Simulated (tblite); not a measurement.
## CH7N2OSi: geometry relaxation (part 1 of 2)

- system: CH7N2OSi, multiplicity 2
- method: GFN2-xTB geometry optimisation, gas phase (tblite 0.8.0)

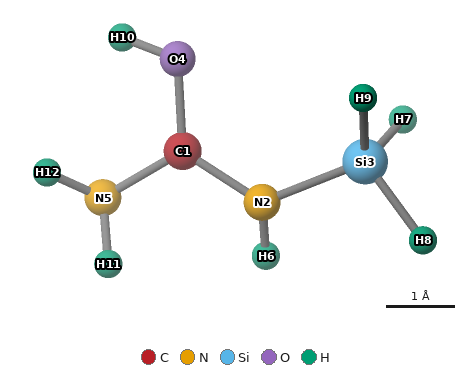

The starting structure (ball-and-stick view, seen at a tilt; atoms are numbered from 1 in the order of the input). Bond lengths as drawn: C–N 1.43 to 1.45 Å, C–O 1.37 Å, H–N 1.00 to 1.02 Å, H–O 0.96 Å, H–Si 1.47 to 1.51 Å and N–Si 1.68 Å.

## Input file
```
{"job": {"kind": "relax", "xc": "GFN2-xTB", "basis": "xTB"}, "charge": 0, "multiplicity": 2}
C      0.765471    -0.225798    -0.340043
N     -0.387282     0.597782    -0.146852
Si    -1.895538     0.104531     0.399298
O      0.838160    -1.538182     0.057352
N      1.921001     0.333446    -1.009866
H     -0.475003     1.253247    -0.894374
H     -2.533704    -0.747346    -0.669353
H     -2.721194     1.332332     0.548177
H     -1.801526    -0.593954     1.692548
H      1.632654    -1.944671    -0.308215
H      1.864992     1.353900    -0.934306
H      2.773700     0.046241    -0.522845
```

The first line tells a small driver script what to run in tblite; the rest is the geometry in Å.

Run on 1 CPU thread, shared host.

Command:
```bash
OMP_NUM_THREADS=1 python <driver script> task.json out
```

## Output
```
step      E/eV     max force
  0    -470.42922    3.044
  1    -470.56763    0.605
  2    -470.58394    0.365
  3    -470.60142    0.432
  4    -470.61808    0.511
  5    -470.63698    0.463
  6    -470.64987    0.367
  7    -470.66218    0.400
  8    -470.67566    0.322
  9    -470.68755    0.316
 10    -470.69738    0.292
 11    -470.70584    0.251
 12    -470.71308    0.282
 13    -470.72031    0.280
 14    -470.72845    0.312
 15    -470.73780    0.362
 16    -470.74887    0.367
 17    -470.76316    0.373
 18    -470.77813    0.311
 19    -470.79061    0.263
 20    -470.80087    0.299
 21    -470.80724    0.222
 22    -470.81055    0.178
 23    -470.81296    0.206
 24    -470.81516    0.144
 25    -470.81971    0.168
 26    -470.82312    0.162
 27    -470.82696    0.139
 28    -470.82931    0.133
 29    -470.83164    0.150
 30    -470.83509    0.228
 31    -470.84121    0.288
 32    -470.84912    0.299
 33    -470.85654    0.206
 34    -470.85718    0.603
 35    -470.86290    0.242
 36    -470.86547    0.139
 37    -470.87166    0.303
 38    -470.87689    0.399
 39    -470.88355    0.284
 40    -470.88889    0.331
 41    -470.89173    0.170
 42    -470.89483    0.238
 43    -470.89733    0.215
 44    -470.90294    0.183
 45    -470.90487    0.117
 46    -470.90741    0.329
 47    -470.91056    0.253
 48    -470.91268    0.106
 49    -470.91425    0.111
 50    -470.91489    0.099
 51    -470.91544    0.059
 52    -470.91613    0.062
 53    -470.91693    0.069
 54    -470.91761    0.073
 55    -470.91823    0.077
 56    -470.91886    0.076
 57    -470.91974    0.075
 58    -470.92090    0.066
 59    -470.92204    0.067
 60    -470.92289    0.064
 61    -470.92349    0.067
 62    -470.92418    0.069
 63    -470.92540    0.070
 64    -470.92710    0.075
 65    -470.92833    0.067
 66    -470.92881    0.057
 67    -470.92892    0.064
 68    -470.92906    0.028
 69    -470.92921    0.034
 70    -470.92962    0.033
 71    -470.92995    0.029
 72    -470.93017    0.038
 73    -470.93031    0.042
 74    -470.93043    0.024
 75    -470.93048    0.018
 76    -470.93052    0.027
 77    -470.93057    0.033
 78    -470.93065    0.035
 79    -470.93077    0.033
 80    -470.93089    0.033
 81    -470.93098    0.029
 82    -470.93107    0.029
 83    -470.93120    0.047
 84    -470.93137    0.058
 85    -470.93161    0.062
 86    -470.93193    0.069
 87    -470.93232    0.045
 88    -470.93263    0.066
 89    -470.93290    0.058
 90    -470.93310    0.056
 91    -470.93326    0.042
 92    -470.93348    0.040
 93    -470.93372    0.050
 94    -470.93443    0.051
 95    -470.93515    0.103
 96    -470.93481    0.204
 97    -470.93605    0.077
 98    -470.93632    0.060
 99    -470.93659    0.021
100    -470.93663    0.019
101    -470.93666    0.030
102    -470.93671    0.031
103    -470.93679    0.033
104    -470.93689    0.030
105    -470.93700    0.029
106    -470.93712    0.032
107    -470.93727    0.034
108    -470.93743    0.033
109    -470.93758    0.031
110    -470.93769    0.033
111    -470.93779    0.032
112    -470.93789    0.028
113    -470.93801    0.030
114    -470.93813    0.042
115    -470.93827    0.035
116    -470.93837    0.018
117    -470.93842    0.021
118    -470.93844    0.010
119    -470.93846    0.010
120    -470.93847    0.012
121    -470.93850    0.018
122    -470.93854    0.025
123    -470.93859    0.026
124    -470.93864    0.020
125    -470.93868    0.014
126    -470.93871    0.016
127    -470.93874    0.017
128    -470.93878    0.018
129    -470.93886    0.028
130    -470.93895    0.026
131    -470.93904    0.066
132    -470.93916    0.026
133    -470.93930    0.028
134    -470.93949    0.030
135    -470.93968    0.034
136    -470.93997    0.030
137    -470.94018    0.027
138    -470.94027    0.106
139    -470.94020    0.058
140    -470.94047    0.049
141    -470.94054    0.047
142    -470.94067    0.035
143    -470.94068    0.031
144    -470.94074    0.016
145    -470.94077    0.014
146    -470.94079    0.014
147    -470.94081    0.013
148    -470.94084    0.013
149    -470.94088    0.015
150    -470.94091    0.014
151    -470.94093    0.012
152    -470.94095    0.011
153    -470.94097    0.012
154    -470.94099    0.011
155    -470.94100    0.010
156    -470.94100    0.006
```

## Trajectory as extended XYZ (Å, eV, eV/Å), 27 frames, from step=0 to step=156
```
12
Properties=species:S:1:pos:R:3:forces:R:3 step=0 energy=-470.42922
C     0.7655   -0.2258   -0.3400   -0.1590   1.6050  -0.4900
N    -0.3873    0.5978   -0.1469    2.8540  -1.0060  -0.3250
Si   -1.8955    0.1045    0.3993   -2.1430  -0.9190   0.4370
O     0.8382   -1.5382    0.0574   -0.4110  -0.1210   0.2520
N     1.9210    0.3334   -1.0099   -0.7770   0.1040   0.8220
H    -0.4750    1.2532   -0.8944    0.2720   0.5060  -0.4360
H    -2.5337   -0.7473   -0.6694    0.0290   0.1390   0.5050
H    -2.7212    1.3323    0.5482    0.3510  -0.2020  -0.1070
H    -1.8015   -0.5940    1.6925    0.1040   0.0640  -0.2830
H     1.6327   -1.9447   -0.3082   -0.1350   0.1670  -0.0780
H     1.8650    1.3539   -0.9343    0.0610  -0.3550  -0.1850
H     2.7737    0.0462   -0.5228   -0.0470   0.0180  -0.1120
12
Properties=species:S:1:pos:R:3:forces:R:3 step=6 energy=-470.64987
C     0.7626   -0.1888   -0.3501    0.0400   0.0080   0.0950
N    -0.3649    0.5640   -0.1589    0.1240   0.2160  -0.0750
Si   -1.9243    0.0529    0.3821   -0.0240  -0.0030   0.0470
O     0.7813   -1.4991    0.0713    0.0320  -0.1290   0.0960
N     1.9175    0.3512   -0.9602    0.0020  -0.0700  -0.1640
H    -0.3985    1.2719   -0.8751   -0.1010   0.3520  -0.0310
H    -2.5896   -0.7851   -0.6102   -0.2180  -0.2540  -0.0470
H    -2.6504    1.3141    0.5157    0.0280   0.1030  -0.0710
H    -1.7777   -0.6144    1.6646    0.0880  -0.1370   0.0490
H     1.5666   -1.8991   -0.3121   -0.0130  -0.1650  -0.0260
H     1.8752    1.3628   -0.9721    0.0780  -0.0170   0.0300
H     2.7837    0.0411   -0.5235   -0.0380   0.0980   0.0960
12
Properties=species:S:1:pos:R:3:forces:R:3 step=12 energy=-470.71308
C     0.7770   -0.1486   -0.3051   -0.0700   0.1610   0.2210
N    -0.3701    0.5956   -0.1957    0.0120  -0.1190  -0.0890
Si   -1.9201    0.0150    0.3469    0.0670   0.1070   0.0790
O     0.7563   -1.4674    0.0943   -0.0520  -0.0830   0.0210
N     1.9251    0.3375   -0.9722    0.0400   0.0300  -0.0690
H    -0.3695    1.3846   -0.8350   -0.0310  -0.1220   0.1390
H    -2.6877   -0.8819   -0.5420    0.0710   0.0270   0.0230
H    -2.5837    1.3210    0.4591   -0.0750  -0.1020  -0.0260
H    -1.7197   -0.6713    1.6317    0.0550   0.0810  -0.1810
H     1.4918   -1.9300   -0.3238   -0.0890   0.0220  -0.0620
H     1.9048    1.3486   -0.9972   -0.0380   0.1020  -0.1140
H     2.7775    0.0683   -0.4894    0.1110  -0.1030   0.0590
12
Properties=species:S:1:pos:R:3:forces:R:3 step=18 energy=-470.77813
C     0.8284   -0.0957   -0.1450   -0.0030   0.0310   0.0960
N    -0.3758    0.5586   -0.2518   -0.2570   0.1200   0.0950
Si   -1.9111    0.0215    0.3340   -0.0530  -0.1580  -0.1100
O     0.7171   -1.4579    0.1049    0.1450   0.2210  -0.0740
N     1.9307    0.3348   -0.9509   -0.1140  -0.1650   0.1960
H    -0.3641    1.4154   -0.7764    0.2030   0.0970  -0.1390
H    -2.6886   -0.9082   -0.5094    0.0840   0.0460  -0.0930
H    -2.6215    1.2992    0.4228   -0.0470  -0.0110   0.0230
H    -1.6480   -0.6734    1.5790    0.0100  -0.0080   0.2230
H     1.4069   -1.9269   -0.3761   -0.0120  -0.0240  -0.0970
H     1.9137    1.3459   -1.0740    0.0310  -0.3040   0.0580
H     2.7938    0.0582   -0.4857    0.0120   0.1540  -0.1780
12
Properties=species:S:1:pos:R:3:forces:R:3 step=24 energy=-470.81516
C     0.8238   -0.0825   -0.0840    0.1020  -0.0830  -0.0410
N    -0.3877    0.5688   -0.2394    0.1110   0.0390   0.0820
Si   -1.9199    0.0151    0.3441    0.0660  -0.0080  -0.0720
O     0.7265   -1.4533    0.1081    0.0030   0.0060   0.0940
N     1.9120    0.3151   -0.9221   -0.0180  -0.0030  -0.0250
H    -0.3285    1.4022   -0.8016   -0.0210   0.0480  -0.0230
H    -2.6482   -0.8915   -0.5586    0.0510  -0.0450  -0.0180
H    -2.6610    1.2767    0.4374   -0.0270  -0.0110   0.0240
H    -1.6515   -0.6498    1.6132   -0.0470   0.0140   0.0180
H     1.3995   -1.9038   -0.4174   -0.0820   0.0610  -0.0490
H     1.9058    1.3129   -1.0867   -0.0420   0.0180  -0.0230
H     2.8109    0.0616   -0.5215   -0.0960  -0.0350   0.0330
12
Properties=species:S:1:pos:R:3:forces:R:3 step=30 energy=-470.83509
C     0.8439   -0.0625   -0.0376   -0.1230   0.0140  -0.1000
N    -0.3577    0.6091   -0.1897    0.0440   0.0130   0.0230
Si   -1.8951    0.0022    0.3197   -0.0950   0.0740   0.1940
O     0.7399   -1.4259    0.1595    0.0070  -0.1190   0.0990
N     1.8989    0.2959   -0.9230    0.0560   0.0590  -0.0520
H    -0.2961    1.4122   -0.7983   -0.0560   0.0110   0.0520
H    -2.5896   -0.9250   -0.5843    0.0810  -0.0450  -0.0670
H    -2.6816    1.2369    0.4397    0.0180  -0.0260  -0.0660
H    -1.6683   -0.6298    1.6161   -0.0030  -0.0230  -0.0450
H     1.3072   -1.8749   -0.4828   -0.1110  -0.0200   0.0170
H     1.8841    1.2860   -1.1224    0.0530   0.0710  -0.0480
H     2.7960    0.0474   -0.5255    0.1290  -0.0100  -0.0050
12
Properties=species:S:1:pos:R:3:forces:R:3 step=36 energy=-470.86547
C     0.8591   -0.0364   -0.0245    0.0310   0.0080  -0.0050
N    -0.3403    0.6461   -0.1241   -0.0150  -0.0580  -0.1110
Si   -1.8892   -0.0010    0.3229    0.1230  -0.0630  -0.0190
O     0.7706   -1.3888    0.2345   -0.0460   0.0860   0.0310
N     1.9106    0.2960   -0.9283   -0.0290  -0.0160  -0.0250
H    -0.3018    1.4468   -0.7374    0.0230   0.0520   0.0460
H    -2.4752   -0.9910   -0.6038    0.0420   0.1020  -0.0130
H    -2.7029    1.2170    0.3894    0.0050  -0.0680  -0.0520
H    -1.6679   -0.6513    1.6035   -0.0360  -0.0200   0.1190
H     1.0994   -1.8838   -0.5300   -0.0490  -0.0400   0.0070
H     1.9057    1.2726   -1.1934    0.0050  -0.0270   0.0730
H     2.8137    0.0452   -0.5373   -0.0540   0.0450  -0.0510
12
Properties=species:S:1:pos:R:3:forces:R:3 step=42 energy=-470.89483
C     0.8855   -0.0065   -0.0226    0.0880  -0.0420   0.0130
N    -0.3213    0.6528   -0.1400   -0.0820   0.0220   0.0260
Si   -1.8328   -0.0392    0.3448   -0.0480  -0.0340  -0.1820
O     0.7737   -1.3405    0.2931    0.0700  -0.0420  -0.2240
N     1.9177    0.2951   -0.9618    0.0080  -0.0190   0.0630
H    -0.2871    1.5277   -0.6352    0.0370   0.0610   0.0220
H    -2.3455   -1.0155   -0.6335    0.0370  -0.0680   0.0200
H    -2.6993    1.1386    0.2980   -0.0320   0.0230   0.0850
H    -1.6867   -0.6814    1.6453    0.0070   0.0660   0.0050
H     0.8307   -1.8845   -0.5152   -0.0370   0.0860   0.2050
H     1.9232    1.2712   -1.2278   -0.0570   0.0050   0.0290
H     2.8235    0.0535   -0.5736    0.0080  -0.0590  -0.0620
12
Properties=species:S:1:pos:R:3:forces:R:3 step=48 energy=-470.91268
C     0.9097    0.0087   -0.0115   -0.0690   0.0060   0.0040
N    -0.3039    0.6715   -0.1285    0.0380  -0.0060  -0.0110
Si   -1.8094   -0.0625    0.3143    0.0270   0.0720  -0.0230
O     0.7942   -1.3189    0.3115    0.0050   0.0440   0.0620
N     1.9213    0.2984   -0.9734   -0.0670  -0.0100  -0.0400
H    -0.2612    1.5887   -0.5451    0.0330  -0.0770   0.0660
H    -2.2184   -1.0788   -0.6674   -0.0120  -0.0530   0.0130
H    -2.7215    1.0801    0.2783   -0.0220   0.0090  -0.0210
H    -1.7080   -0.6500    1.6469    0.0160  -0.0140  -0.0180
H     0.6295   -1.8632   -0.4753    0.0090  -0.0030  -0.0270
H     1.9129    1.2721   -1.2449    0.0770   0.0150   0.0350
H     2.8365    0.0254   -0.6334   -0.0360   0.0180  -0.0390
12
Properties=species:S:1:pos:R:3:forces:R:3 step=54 energy=-470.91761
C     0.9130    0.0129   -0.0157   -0.0190  -0.0140   0.0090
N    -0.3009    0.6696   -0.1345   -0.0070   0.0420  -0.0010
Si   -1.8068   -0.0644    0.2988   -0.0060   0.0030   0.0090
O     0.8028   -1.3091    0.3231    0.0380   0.0330   0.0230
N     1.9118    0.3004   -0.9946   -0.0010   0.0330   0.0270
H    -0.2407    1.6077   -0.4934   -0.0240  -0.0090   0.0090
H    -2.1896   -1.1147   -0.6625   -0.0060   0.0280   0.0180
H    -2.7310    1.0689    0.2585    0.0040  -0.0170  -0.0460
H    -1.7063   -0.6441    1.6353   -0.0040  -0.0160   0.0150
H     0.5732   -1.8519   -0.4479    0.0130  -0.0380  -0.0280
H     1.9303    1.2842   -1.2295    0.0070   0.0170   0.0020
H     2.8259    0.0120   -0.6661    0.0050  -0.0630  -0.0370
12
Properties=species:S:1:pos:R:3:forces:R:3 step=60 energy=-470.92289
C     0.9102    0.0178   -0.0217    0.0570   0.0210   0.0200
N    -0.3086    0.6682   -0.1385    0.0080  -0.0240   0.0450
Si   -1.8146   -0.0584    0.3002    0.0050  -0.0280   0.0250
O     0.8399   -1.3015    0.3294   -0.0550   0.0210   0.0010
N     1.8980    0.3196   -1.0065    0.0070  -0.0050  -0.0180
H    -0.2403    1.6194   -0.4577   -0.0330  -0.0050  -0.0160
H    -2.1829   -1.1176   -0.6517   -0.0170  -0.0310  -0.0230
H    -2.7513    1.0611    0.2168    0.0200  -0.0020   0.0090
H    -1.7114   -0.6422    1.6385   -0.0300   0.0340  -0.0140
H     0.5857   -1.8615   -0.4230    0.0050   0.0050  -0.0070
H     1.9562    1.3131   -1.1870    0.0540  -0.0030   0.0140
H     2.8009   -0.0465   -0.7274   -0.0200   0.0180  -0.0360
12
Properties=species:S:1:pos:R:3:forces:R:3 step=66 energy=-470.92881
C     0.9226    0.0330   -0.0088   -0.0140   0.0030   0.0180
N    -0.3032    0.6760   -0.0868   -0.0110   0.0120  -0.0100
Si   -1.8177   -0.0701    0.2962   -0.0010   0.0100  -0.0100
O     0.8590   -1.2871    0.3410   -0.0030  -0.0170  -0.0540
N     1.8782    0.3397   -1.0253   -0.0220   0.0000  -0.0030
H    -0.2553    1.6131   -0.4495   -0.0080  -0.0070  -0.0220
H    -2.1804   -1.1349   -0.6567    0.0320   0.0030   0.0290
H    -2.7585    1.0432    0.1847    0.0120   0.0170  -0.0060
H    -1.7508   -0.6158    1.6494   -0.0030  -0.0390   0.0070
H     0.6098   -1.8484   -0.4138   -0.0020   0.0360   0.0360
H     2.0169    1.3363   -1.1318   -0.0060   0.0040   0.0140
H     2.7611   -0.1135   -0.8272    0.0240  -0.0230   0.0010
```
